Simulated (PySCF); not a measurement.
```xyz
14

Al   -0.8698    0.9059    0.2012
Cl   -2.9133    0.4760   -0.0776
Cl   -0.2956    2.8372    0.7968
C     0.1700    0.4973   -1.5739
Al    0.7885   -0.9764   -0.2191
Cl    2.8683   -0.7607   -0.0019
Cl    0.0131   -2.8443   -0.8088
C    -0.0554   -0.4092    1.6163
H    -0.7515    0.9413   -2.0001
H     0.3238   -0.3300   -2.2943
H     0.9865    1.2235   -1.6982
H     0.7086    0.1202    2.2041
H     0.0475   -1.4955    1.8075
H    -1.0402   -0.2293    2.0913
```

Geometry: PBE0-D3(BJ)/def2-SVP.

These are results of PBE0/pcSseg-1 Al:pcSseg-2, SCF density, gas phase, non-relativistic (PySCF 2.14.0), not measurements.

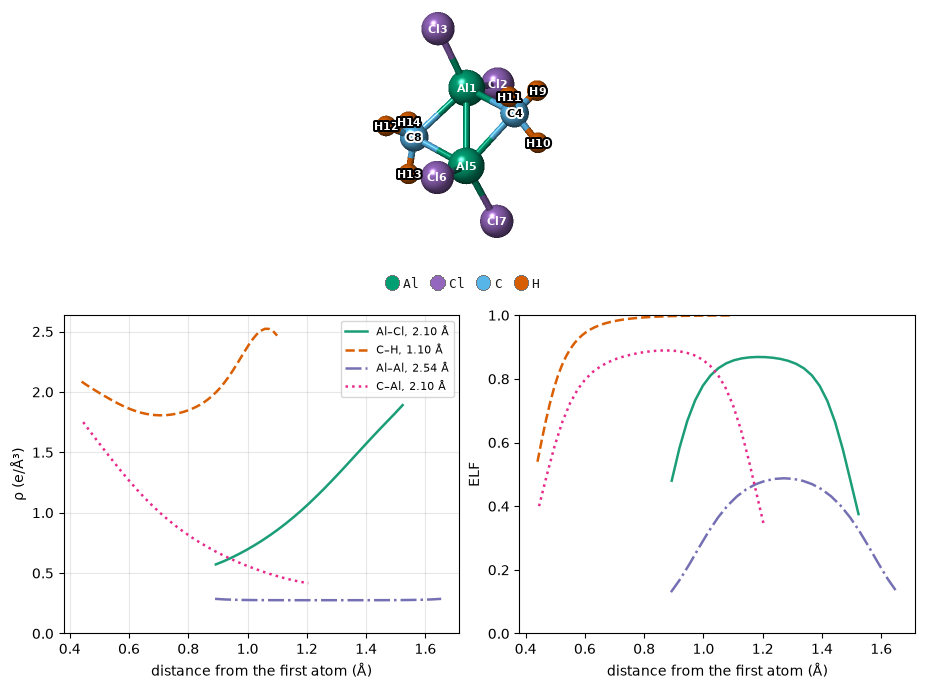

C₂H₆Al₂Cl₄ ((Cl2Al-mu-Me)2). Total electron density and electron localisation function along straight lines between neighbouring atoms. The curves leave out the atomic cores. The structure is drawn too.

### What can be read from the curves?

Al–Cl (2.10 Å): ρ is about 0.77 e/Å³ halfway; the ELF peaks at about 0.85 in the valence shell of Cl, 0.9 Å from its nucleus, and is about 0.85 at the midpoint.
C–H (1.10 Å): the density is about 1.9 e/Å³ at the midpoint; the ELF climbs to about 1 towards the hydrogen, as it does in any bond to H (an ordinary covalent bond to hydrogen).
Al–Al (2.54 Å): ρ at the midpoint is about 0.28 e/Å³; the ELF is about 0.50 at the midpoint.
C–Al (2.10 Å): the density is about 0.52 e/Å³ at the midpoint; the ELF peaks at about 0.90 between the atoms, as expected for a polar covalent bond.

The PBE0/pcSseg-1 Al:pcSseg-2 NMR shielding run behind this (14 atoms in its input) needed 46 s of wall time on one thread of Arm Neoverse V2, with a peak memory of 1.2 GiB. The host was shared, so the time is rough.
